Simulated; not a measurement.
# I(V) of Pd(100) / 5 layers LiF / Rh(100)

How much leaks through the barrier in Pd(100) / 5 layers LiF / Rh(100)?

Method: plane-wave DFT, PBE+D3(BJ), PAW files; relaxation of a short slab with its lowest layers held; PAW set soft_1, in the first sound run; inputs show where later runs differ.

## Step 1: Starting point

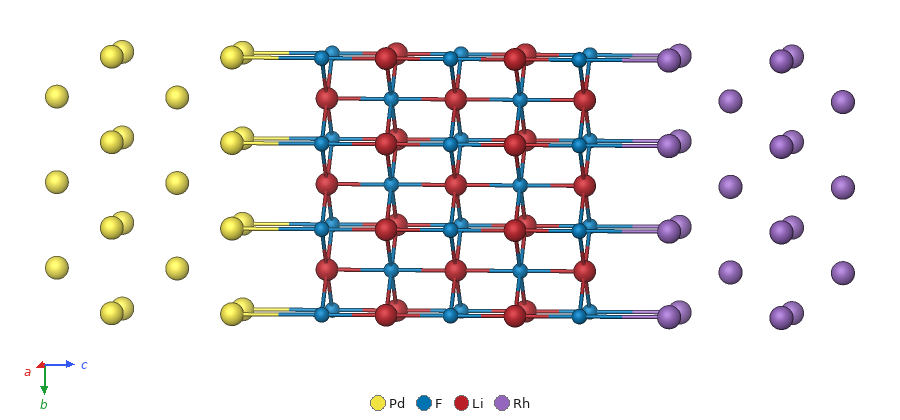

The starting structure, seen from the side, with the c axis across the page (palladium yellow, fluorine blue, lithium red, rhodium purple). 1×3×1 cells are drawn. Some periodic images of atoms are drawn too.

The cell holds 18 atoms: 4 Pd, 5 F, 5 Li and 4 Rh. Its edges and angles: a = 2.751 Å, b = 2.751 Å, c = 40.422 Å, α = 90.0°, β = 90.0°, γ = 90.0°. It derives from LiF and Pd and Rh. Vacuum lies along c.

## Step 2: Relaxation of a short slab

The distances at the junction aren't known in advance. A short slab of four layers a side finds them cheaply; its lowest layers are held. D3(BJ) dispersion is added in case the barrier binds weakly; it also acts between the metal's atoms, where it tends to overbind.

input.yaml

```yaml
crystal:
  lattice:
    - [2.7505039575, 0.0, 0.0]
    - [0.0, 2.7505039575, 0.0]
    - [0.0, 0.0, 40.4218194607]
  atoms:
    - { symbol: Pd, position: [0.5, 0.5, 0.148434684] }
    - { symbol: Pd, position: [0.0, 0.0, 0.1965497869] }
    - { symbol: Pd, position: [0.5, 0.5, 0.2446648897] }
    - { symbol: Pd, position: [0.0, 0.0, 0.2927799925] }
    - { symbol: F, position: [0.0, 0.0, 0.3645234232] }
    - { symbol: Li, position: [0.5, 0.5, 0.3645234232] }
    - { symbol: F, position: [0.5, 0.5, 0.4160669837] }
    - { symbol: Li, position: [0.0, 0.0, 0.4160669837] }
    - { symbol: F, position: [0.0, 0.0, 0.4676105442] }
    - { symbol: Li, position: [0.5, 0.5, 0.4676105442] }
    - { symbol: F, position: [0.5, 0.5, 0.5191541047] }
    - { symbol: Li, position: [0.0, 0.0, 0.5191541047] }
    - { symbol: F, position: [0.0, 0.0, 0.5706976653] }
    - { symbol: Li, position: [0.5, 0.5, 0.5706976653] }
    - { symbol: Rh, position: [0.0, 0.0, 0.6424410959] }
    - { symbol: Rh, position: [0.5, 0.5, 0.6874100552] }
    - { symbol: Rh, position: [0.0, 0.0, 0.7323790146] }
    - { symbol: Rh, position: [0.5, 0.5, 0.7773479739] }
kpoints:
  mp_grid: { grid: [9, 9, 1] }
hamiltonian:
  xc: pbe
  dispersion: d3bj
  pseudopotentials: { kind: paw, paw: { folder: soft_1 } }
scf:
  occupations: { method: fermi_dirac, width: 0.1 }
relax:
  f_tol: 0.03
  max_steps: 80
  constraints: [{ sites: [0, 1] }]
output:
  write_potential: true
  write_density: true
  volumetric_format: npy
```

Launch:

```console
$ dft run input.yaml --threads 4 --pin off --max-ram 15360MiB --backend cpu --events-out ev --progress --plain --runs-dir out
```

Numbers of over 12 decimals in the logs are rounded to 6 here.

The log of the run:

```text
Engine: dft, aarch64-unknown-linux-gnu
Pseudopotentials: kind: paw
Pseudopotential: Pd, paw, valence charge 18, recommended cutoff 420 eV (normal), soft_1/Pd.paw
Pseudopotential: F, paw, valence charge 7, recommended cutoff 420 eV (normal), soft_1/F.paw
Pseudopotential: Li, paw, valence charge 3, recommended cutoff 420 eV (normal), soft_1/Li.paw
Pseudopotential: Rh, paw, valence charge 17, recommended cutoff 420 eV (normal), soft_1/Rh.paw
Functional definition: PBE
  parameter kappa = 0.804
  parameter beta = 0.066725
  exchange = pbe_x(kappa = kappa, mu = beta*pi^2/3)
  correlation = pbe_c(beta = beta)
Crystal: 18 atoms, lattice volume = 305.802 Å³
Basis set: ecut = 420 eV, 6099 PW (Γ), exchange–correlation on 40×40×576 points (8 copies of the dense FFT grid, shifted against one another)
Bands: 114, of which v1, the nominal top of the filled ones, is band 95 counted from 1 (94 counted from 0)
Symmetry: 8 space group operations
Space group: P4mm (ITA 99), of the structure as read, at distance tolerance 6.7e-5 Å
k-points: 15 of 81
Non-local potential: Pd, projectors of the file, l = 0: 2, l = 1: 2, l = 2: 2, l = 3: 1
Non-local potential: F, projectors of the file, l = 0: 2, l = 1: 2, l = 2: 1
Non-local potential: Li, projectors of the file, l = 0: 3, l = 1: 2, l = 2: 1
Non-local potential: Rh, projectors of the file, l = 0: 3, l = 1: 2, l = 2: 2, l = 3: 1
PAW form: soft (Blöchl's): semilocal exchange-correlation on the pseudo side does not see the compensation charge
PAW one-centre angular grid: Pd, 590 points (default); XC on 64 Gauss nodes
PAW one-centre angular grid: F, 110 points (default); XC on 64 Gauss nodes
PAW one-centre angular grid: Li, 110 points (default); XC on 96 Gauss nodes
PAW one-centre angular grid: Rh, 590 points (default); XC on 64 Gauss nodes
Initial density: superposition of atomic densities (neutral atoms: chi_scale 0, normalization atom)
Initial wavefunctions: pseudopotential atomic-orbital guess
Functional: x = pbe(κ = 0.804, μ = 0.219515), c = pbe(β = 0.066725)
SCF iter   1: F=—  HF=-58613.566277 eV  |F-HF|=—  |Δ(HF+E_count)|=         —  Δρ=2.19e-1  dr2=7.11e3  ethr=3.10e-3  ⟨swp⟩=8.9  Hψ=7411  notcnv=0  defer=7
preconditioner: auto → LDOS  [metal: Δε(μ)=0.025 eV  Ē_g=8.520 eV  σ=0.100 eV  W_gap=0.06  n_scr=84 (ndim 8)  ℏωp=21.9 eV  f_vac=0.298  D(μ)=11.56/eV (n_scr^D=100)  β→1.0]
SCF iter   2: F=—  HF=-58605.968038 eV  |F-HF|=—  |Δ(HF+E_count)|=    7.60e0  Δρ=1.61e-1  dr2=2.51e3  ethr=3.10e-3  ⟨swp⟩=3.7  Hψ=4558  notcnv=0  defer=31
SCF iter   3: F=—  HF=-58592.853011 eV  |F-HF|=—  |Δ(HF+E_count)|=    1.31e1  Δρ=7.29e-2  dr2=1.09e3  ethr=3.10e-3  ⟨swp⟩=4.1  Hψ=4696  notcnv=0  defer=35
SCF iter   4: F=—  HF=-58589.273459 eV  |F-HF|=—  |Δ(HF+E_count)|=    3.58e0  Δρ=8.79e-2  dr2=3.92e2  ethr=3.10e-3  ⟨swp⟩=4.0  Hψ=3254  notcnv=0  defer=61
SCF iter   5: F=—  HF=-58587.396391 eV  |F-HF|=—  |Δ(HF+E_count)|=    1.88e0  Δρ=4.45e-2  dr2=3.60e2  ethr=3.10e-3  ⟨swp⟩=2.4  Hψ=3019  notcnv=0  defer=80
SCF iter   6: F=—  HF=-58586.757896 eV  |F-HF|=—  |Δ(HF+E_count)|=   6.38e-1  Δρ=3.04e-2  dr2=1.10e2  ethr=3.10e-3  ⟨swp⟩=2.0  Hψ=2263  notcnv=0  defer=92
SCF iter   7: F=—  HF=-58586.431115 eV  |F-HF|=—  |Δ(HF+E_count)|=   3.27e-1  Δρ=9.47e-3  dr2=1.73e0  ethr=3.10e-3  ⟨swp⟩=1.8  Hψ=2034  notcnv=0  defer=85
SCF iter   8: F=—  HF=-58586.359204 eV  |F-HF|=—  |Δ(HF+E_count)|=   7.19e-2  Δρ=9.33e-3  dr2=6.95e0  ethr=9.09e-4  ⟨swp⟩=2.3  Hψ=1850  notcnv=0  defer=80  recentre
SCF iter   9: F=—  HF=-58586.328615 eV  |F-HF|=—  |Δ(HF+E_count)|=   3.06e-2  Δρ=4.03e-3  dr2=4.11e-1  ethr=9.09e-4  ⟨swp⟩=2.0  Hψ=2019  notcnv=0  defer=72
SCF iter  10: F=—  HF=-58586.273200 eV  |F-HF|=—  |Δ(HF+E_count)|=   5.54e-2  Δρ=1.76e-3  dr2=1.19e-1  ethr=2.16e-4  ⟨swp⟩=2.3  Hψ=2302  notcnv=0  defer=74
SCF iter  11: F=—  HF=-58586.258102 eV  |F-HF|=—  |Δ(HF+E_count)|=   1.51e-2  Δρ=2.90e-3  dr2=1.11e0  ethr=6.25e-5  ⟨swp⟩=1.8  Hψ=2232  notcnv=0  defer=80  recentre
SCF iter  12: F=—  HF=-58586.241235 eV  |F-HF|=—  |Δ(HF+E_count)|=   1.69e-2  Δρ=1.07e-3  dr2=9.37e-2  ethr=6.25e-5  ⟨swp⟩=2.1  Hψ=2092  notcnv=0  defer=80
SCF iter  13: F=—  HF=-58586.234698 eV  |F-HF|=—  |Δ(HF+E_count)|=   6.54e-3  Δρ=6.02e-4  dr2=2.93e-2  ethr=4.93e-5  ⟨swp⟩=1.7  Hψ=2192  notcnv=0  defer=80
SCF iter  14: F=—  HF=-58586.234581 eV  |F-HF|=—  |Δ(HF+E_count)|=   1.17e-4  Δρ=1.38e-4  dr2=2.51e-3  ethr=1.54e-5  ⟨swp⟩=1.5  Hψ=1748  notcnv=0  defer=80
SCF iter  15: F=—  HF=-58586.233770 eV  |F-HF|=—  |Δ(HF+E_count)|=   8.11e-4  Δρ=4.98e-5  dr2=5.32e-5  ethr=1.32e-6  ⟨swp⟩=1.7  Hψ=1821  notcnv=0  defer=80
SCF iter  16: F=-58586.233768 eV  HF=-58586.233771 eV  |F-HF|=3.16e-6  |Δ(HF+E_count)|=   1.06e-6  Δρ=2.75e-5  dr2=3.92e-6  ethr=1.18e-8  ⟨swp⟩=12.0  Hψ=15427  notcnv=0
SCF 1 converged in 16 iterations: F = -58586.233768 eV  dr2 = 3.92e-6
  Residual-converged pass: ⟨swp⟩=1.1  Hψ=1771  notcnv=0  max |occ|·‖R‖ = 7.0e-9 eV (tolerance 1.0e-8 eV)  dr2=3.92e-6  dr2_onsite=1.21e-7  max |Δocc| = 3.3e-11
  greatest PAW one-centre occupation: 1.000 electrons in one spin orbital (limit 2), on the Rh atom at site 15 (counted from 0), in its partial waves of l = 0
relax step   1: F+E_penalty+E_count = -58586.23376809 eV  Δ(F+E_penalty+E_count) = +0.000e0 eV  max|allowed force component| = 5.807e-1 eV/Å  Δτ_max = 0.0000 Å  (16 SCF iters, dr2 threshold 2.25e-5 eV, accepted)
Initial density: handed on by an earlier stage of this run
Initial wavefunctions: those handed on with the density
SCF iter   1: F=—  HF=-58586.396239 eV  |F-HF|=—  |Δ(HF+E_count)|=         —  Δρ=1.68e-2  dr2=1.03e1  ethr=3.10e-3  ⟨swp⟩=5.2  Hψ=4825  notcnv=0  defer=33
preconditioner: auto → LDOS  [metal: Δε(μ)=0.008 eV  Ē_g=9.605 eV  σ=0.100 eV  W_gap=0.02  n_scr=84 (ndim 8)  ℏωp=22.9 eV  f_vac=0.302  D(μ)=16.64/eV (n_scr^D=148)  β→1.0]
SCF iter   2: F=—  HF=-58586.318015 eV  |F-HF|=—  |Δ(HF+E_count)|=   7.82e-2  Δρ=6.23e-3  dr2=4.65e-1  ethr=3.10e-3  ⟨swp⟩=2.0  Hψ=2100  notcnv=0  defer=55
SCF iter   3: F=—  HF=-58586.300070 eV  |F-HF|=—  |Δ(HF+E_count)|=   1.79e-2  Δρ=5.11e-3  dr2=1.18e-1  ethr=2.45e-4  ⟨swp⟩=2.1  Hψ=2879  notcnv=0  defer=68
SCF iter   4: F=—  HF=-58586.281535 eV  |F-HF|=—  |Δ(HF+E_count)|=   1.85e-2  Δρ=1.32e-3  dr2=1.68e-2  ethr=6.23e-5  ⟨swp⟩=2.0  Hψ=2702  notcnv=0  defer=67
SCF iter   5: F=—  HF=-58586.279649 eV  |F-HF|=—  |Δ(HF+E_count)|=   1.89e-3  Δρ=6.66e-4  dr2=4.01e-3  ethr=8.82e-6  ⟨swp⟩=2.0  Hψ=2346  notcnv=0  defer=66
SCF iter   6: F=—  HF=-58586.279480 eV  |F-HF|=—  |Δ(HF+E_count)|=   1.68e-4  Δρ=2.94e-4  dr2=6.59e-4  ethr=2.11e-6  ⟨swp⟩=2.0  Hψ=2364  notcnv=0  defer=66
[...]
SCF iter   6: F=—  HF=-58586.300516 eV  |F-HF|=—  |Δ(HF+E_count)|=   2.83e-4  Δρ=3.54e-4  dr2=8.79e-4  ethr=2.85e-6  ⟨swp⟩=1.9  Hψ=2387  notcnv=0  defer=70
SCF iter   7: F=—  HF=-58586.299668 eV  |F-HF|=—  |Δ(HF+E_count)|=   8.48e-4  Δρ=9.75e-5  dr2=5.79e-5  ethr=4.62e-7  ⟨swp⟩=1.8  Hψ=2120  notcnv=0  defer=63
SCF iter   8: F=—  HF=-58586.299671 eV  |F-HF|=—  |Δ(HF+E_count)|=   3.52e-6  Δρ=3.78e-5  dr2=7.52e-6  ethr=3.05e-8  ⟨swp⟩=2.0  Hψ=2303  notcnv=0  defer=63
SCF iter   9: F=-58586.299671 eV  HF=-58586.299672 eV  |F-HF|=8.49e-7  |Δ(HF+E_count)|=   7.77e-7  Δρ=1.17e-5  dr2=1.42e-6  ethr=8.50e-10  ⟨swp⟩=11.1  Hψ=13625  notcnv=0
SCF 3 converged in 9 iterations: F = -58586.299671 eV  dr2 = 1.42e-6
  Residual-converged pass: ⟨swp⟩=1.0  Hψ=1770  notcnv=0  max |occ|·‖R‖ = 7.0e-9 eV (tolerance 1.0e-8 eV)  dr2=1.42e-6  dr2_onsite=1.84e-8  max |Δocc| = 2.7e-11
relax step   3: F+E_penalty+E_count = -58586.29967125 eV  Δ(F+E_penalty+E_count) = -2.023e-2 eV  max|allowed force component| = 8.976e-2 eV/Å  Δτ_max = 0.1921 Å  (9 SCF iters, dr2 threshold 1.61e-6 eV, accepted)
[...]
relax step   4: F+E_penalty+E_count = -58586.31429474 eV  Δ(F+E_penalty+E_count) = -1.462e-2 eV  max|allowed force component| = 7.250e-2 eV/Å  Δτ_max = 0.1955 Å  (12 SCF iters, accepted)
[...]
relax step   5: F+E_penalty+E_count = -58586.32464374 eV  Δ(F+E_penalty+E_count) = -1.035e-2 eV  max|allowed force component| = 6.612e-2 eV/Å  Δτ_max = 0.1942 Å  (10 SCF iters, dr2 threshold 1.64e-6 eV, accepted)
[...]
relax step   6: F+E_penalty+E_count = -58586.32731408 eV  Δ(F+E_penalty+E_count) = -2.670e-3 eV  max|allowed force component| = 3.390e-2 eV/Å  Δτ_max = 0.0973 Å  (9 SCF iters, dr2 threshold 2.85e-6 eV, accepted)
SCF iter   1: F=—  HF=-58586.329006 eV  |F-HF|=—  |Δ(HF+E_count)|=         —  Δρ=1.26e-3  dr2=4.34e-2  ethr=8.08e-5  ⟨swp⟩=3.3  Hψ=3003  notcnv=0  defer=72
preconditioner: auto → LDOS  [metal: Δε(μ)=0.009 eV  Ē_g=9.781 eV  σ=0.100 eV  W_gap=0.02  n_scr=84 (ndim 8)  ℏωp=22.9 eV  f_vac=0.315  D(μ)=17.23/eV (n_scr^D=156)  β→1.0]
SCF iter   2: F=—  HF=-58586.328544 eV  |F-HF|=—  |Δ(HF+E_count)|=   4.62e-4  Δρ=3.99e-4  dr2=3.22e-3  ethr=2.28e-5  ⟨swp⟩=1.3  Hψ=1985  notcnv=0  defer=72
SCF iter   3: F=—  HF=-58586.328480 eV  |F-HF|=—  |Δ(HF+E_count)|=   6.41e-5  Δρ=3.45e-4  dr2=4.08e-4  ethr=1.69e-6  ⟨swp⟩=2.0  Hψ=2419  notcnv=0  defer=72
SCF iter   4: F=—  HF=-58586.328395 eV  |F-HF|=—  |Δ(HF+E_count)|=   8.46e-5  Δρ=9.81e-5  dr2=4.85e-5  ethr=2.15e-7  ⟨swp⟩=2.7  Hψ=2780  notcnv=0  defer=72
SCF iter   5: F=—  HF=-58586.327652 eV  |F-HF|=—  |Δ(HF+E_count)|=   7.44e-4  Δρ=4.75e-5  dr2=1.48e-5  ethr=2.55e-8  ⟨swp⟩=3.0  Hψ=2742  notcnv=0  defer=72
SCF iter   6: F=—  HF=-58586.327651 eV  |F-HF|=—  |Δ(HF+E_count)|=   2.97e-7  Δρ=2.49e-5  dr2=3.88e-6  ethr=7.80e-9  ⟨swp⟩=2.0  Hψ=2120  notcnv=0  defer=72
SCF iter   7: F=—  HF=-58586.327651 eV  |F-HF|=—  |Δ(HF+E_count)|=   6.71e-8  Δρ=9.23e-6  dr2=4.24e-7  ethr=2.04e-9  ⟨swp⟩=2.0  Hψ=2195  notcnv=0  defer=72
SCF iter   8: F=-58586.327652 eV  HF=-58586.327652 eV  |F-HF|=6.85e-8  |Δ(HF+E_count)|=   1.64e-7  Δρ=2.82e-6  dr2=4.55e-8  ethr=5.26e-11  ⟨swp⟩=10.0  Hψ=11903  notcnv=0
SCF 7 converged in 8 iterations: F = -58586.327652 eV  dr2 = 4.55e-8
relax step   7: F+E_penalty+E_count = -58586.32765172 eV  Δ(F+E_penalty+E_count) = -3.376e-4 eV  max|allowed force component| = 1.126e-2 eV/Å  Δτ_max = 0.0124 Å  (8 SCF iters, accepted)
NSCF: frozen V_eff on 15 k-points
the band table was solved once a step of the walk had ended and its energy, with any forces and stress, was formed, with the checks that follow a solve (8984 applications of the Hamiltonian). They found nothing against the state; the energy, forces and stress were not computed again (output.eigenvalues in the input reference)
WARN: The output density's exchange-correlation potential varies sharply where the density is thin. Do not read a vacuum level from v_tot or v_xc, or from such a field of the output density. On a cell that repeats whose density bears no net charge and no dipole along the vacuum's axis use v_es (v_loc + v_h of the components); under efield.dipole_correction with no amplitude use v_es + v_field, which holds any externa [...]
SCF converged after 8 iterations
Free energy (F): -58586.327652 eV
Harris-Foulkes:  -58586.327652 eV  (|F-HF|=6.85e-8)
Internal energy: -58585.788188 eV  (E = F + TS)
E sigma→0 (E₀):  -58586.057920 eV
Entropy (-TS):   -0.539464 eV (-29.970 meV/atom)
Fermi energy:    7.334502 eV
--- Per-component energies (eV) ---
  E_band       = -3243.467522
  E_kinetic    = 5021.775952
  E_local      = -257458.202684  (includes V_loc(G=0)·N_el)
  E_nonlocal   = 3020.458359
  E_hartree    = 125878.845051
  E_xc         = -1791.740411
  E_vxc        = -2265.622097  (∫ρ·V_xc dr)
  E_paw        = -30806.026517  (= ΣΔE_a)
  E_vpaw       = -3319.584133  (= ΣTr[D̂ρ^β])
  E_aug_tail   = 0.006454  (compensation charges beyond the density's cutoff)
  E_ewald      = 97555.051550
  E_disp       = -5.955941  (pairwise vdW)
  E_smearing   = -0.539464  (= −TS)
  E_closure    = -0.000000  (closes the sum)
  Σ components = -58586.327652   (vs F -58586.327652, Δ=0.00e0)
--- Forces (eV/Å), atoms counted from 1 ---
  atom   1  Pd     0.00000000     0.00000000    -0.00529849
  atom   2  Pd    -0.00000000     0.00000000     0.00176882
  atom   3  Pd     0.00000000     0.00000000     0.00043739
  atom   4  Pd     0.00000000     0.00000000    -0.00052572
  atom   5  F     -0.00000000     0.00000000     0.00650779
  atom   6  Li    -0.00000000     0.00000000    -0.00655384
  atom   7  F      0.00000000     0.00000000     0.00600107
  atom   8  Li     0.00000000     0.00000000    -0.00674985
  atom   9  F      0.00000000     0.00000000     0.00535017
  atom  10  Li     0.00000000     0.00000000    -0.00713020
  atom  11  F      0.00000000     0.00000000     0.00721604
  atom  12  Li     0.00000000     0.00000000    -0.00276356
  atom  13  F     -0.00000000     0.00000000     0.01126396
  atom  14  Li     0.00000000     0.00000000    -0.01019609
  atom  15  Rh     0.00000000     0.00000000     0.00070293
  atom  16  Rh     0.00000000     0.00000000    -0.00197465
  atom  17  Rh     0.00000000     0.00000000    -0.00070512
  atom  18  Rh    -0.00000000     0.00000000     0.00265919
  max |Σ_I F_I| component: 9.83e-6 eV/Å
--- Band table (eV; the first three rows and the last of 15) ---
  k-point 0: bands = [... 91 lower, 6.8303, 6.8442, 7.0779, 7.0779, 7.1583, 7.3192, 7.4271, 7.4271, ... 15 higher]
  k-point 1: bands = [... 91 lower, 6.6528, 6.9481, 6.9727, 6.9764, 7.2189, 7.3259, 7.3565, 7.4254, ... 15 higher]
  k-point 2: bands = [... 91 lower, 6.6668, 6.6907, 6.8199, 6.8357, 7.1069, 7.2634, 7.2752, 7.4117, ... 15 higher]
  k-point 14: bands = [... 91 lower, 7.7139, 7.7307, 7.8054, 7.8783, 8.2704, 8.4265, 10.8541, 10.9920, ... 15 higher]
--- Relaxed structure (7 steps of the walk, 7 accepted, 0 SCFs on fresh bases) ---
  F+E_penalty+E_count = -58586.32765172 eV   max|allowed force component| = 1.126e-2 eV/Å
  atoms:
    - { symbol: Pd, position: [0.5, 0.5, 0.148434684] }
    - { symbol: Pd, position: [0.0, 0.0, 0.196550] }
    - { symbol: Pd, position: [0.5, 0.5, 0.244711] }
    - { symbol: Pd, position: [0, 0.0, 0.292952] }
    - { symbol: F, position: [0, 0.0, 0.358438] }
    - { symbol: Li, position: [0.5, 0.5, 0.357159] }
    - { symbol: F, position: [0.5, 0.5, 0.408873] }
    - { symbol: Li, position: [0, 0.0, 0.408217] }
    - { symbol: F, position: [0, 0.0, 0.459394] }
    - { symbol: Li, position: [0.5, 0.5, 0.458647] }
    - { symbol: F, position: [0.5, 0.5, 0.509948] }
    - { symbol: Li, position: [0, 0.0, 0.509013] }
    - { symbol: F, position: [0, 0.0, 0.560290] }
    - { symbol: Li, position: [0.5, 0.5, 0.560335] }
    - { symbol: Rh, position: [0, 0.0, 0.623182] }
    - { symbol: Rh, position: [0.5, 0.5, 0.667841] }
    - { symbol: Rh, position: [0, 0.0, 0.714416] }
    - { symbol: Rh, position: [0.5, 0.5, 0.758732] }
```

Elapsed: 2.3 min, on 4 threads of Arm Neoverse V1, shared host; peak memory 1.2 GiB; 9.2 min of CPU time.

This run has no spin polarisation, although Rh can carry a moment.

The steps of the relaxation:

| step | energy less that of the first step (eV) | largest force component (eV/Å) |
| --- | --- | --- |
| 1 | 0.0000 | 0.5807 |
| 2 | -0.0457 | 0.1607 |
| 3 | -0.0659 | 0.0898 |
| 4 | -0.0805 | 0.0725 |
| 5 | -0.0909 | 0.0661 |
| 6 | -0.0935 | 0.0339 |
| 7 | -0.0939 | 0.0113 |

Forces are held to the 8 operations that the run works with; a distortion that breaks them can't arise in this run.

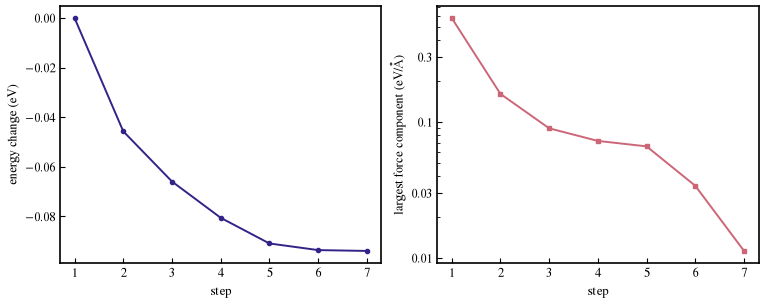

Energy and largest force along the relaxation.

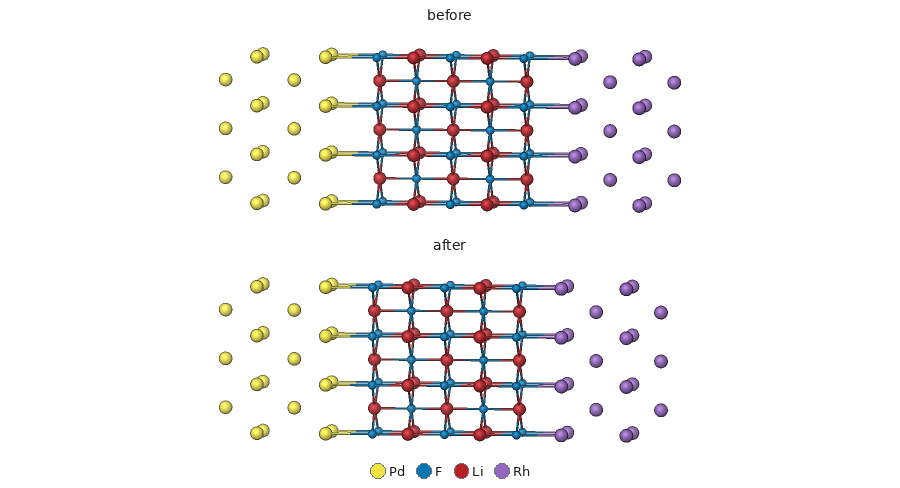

Before and after, at one scale.

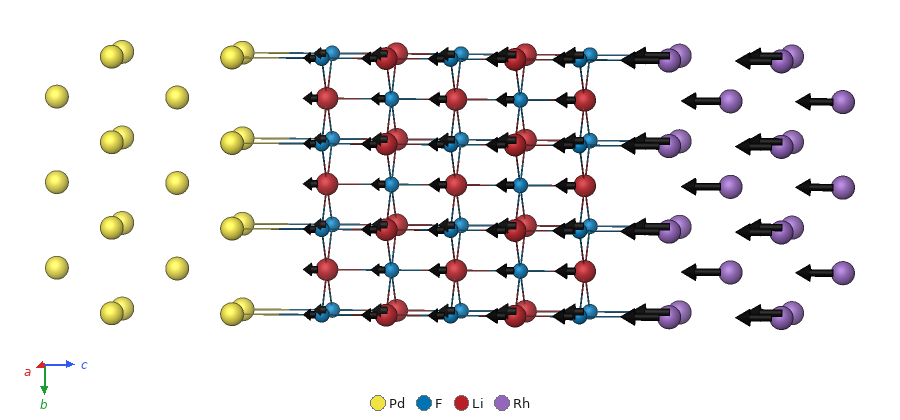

Displacements in the relaxation, exaggerated; the longest in the cell stands for 0.79 Å. 1×3×1 cells are drawn. Some periodic images of atoms are drawn too.

The atoms that moved most (Å):

| atom | dx | dy | dz | length |
| --- | --- | --- | --- | --- |
| Rh16 | 0.000 | 0.000 | -0.791 | 0.791 |
| Rh15 | 0.000 | 0.000 | -0.778 | 0.778 |
| Rh18 | 0.000 | 0.000 | -0.753 | 0.753 |
| Rh17 | 0.000 | 0.000 | -0.726 | 0.726 |
| F13 | 0.000 | 0.000 | -0.421 | 0.421 |
| Li14 | 0.000 | 0.000 | -0.419 | 0.419 |
| Li12 | 0.000 | 0.000 | -0.410 | 0.410 |
| F11 | 0.000 | 0.000 | -0.372 | 0.372 |

This step gave:

| Property | Result |
| --- | --- |
| free energy | -58586.3277 eV |
| energy at zero smearing | -58586.0579 eV |
| Fermi energy | 7.335 eV |

The largest force component on a free atom ends at 0.011 eV/Å, under the tolerance of 0.03, after 7 steps.

(Continued in part 2 of 2.)

[Logs are printed without paths, hosts, clocks, repeated set-up lines and the standing remarks that a program may print on its own settings, such as how far it seeks lower states.]

[Hosts, paths, dates, database ids (printed as entryN), source tags and the programs' standing remarks are cut or masked in the printed files.]
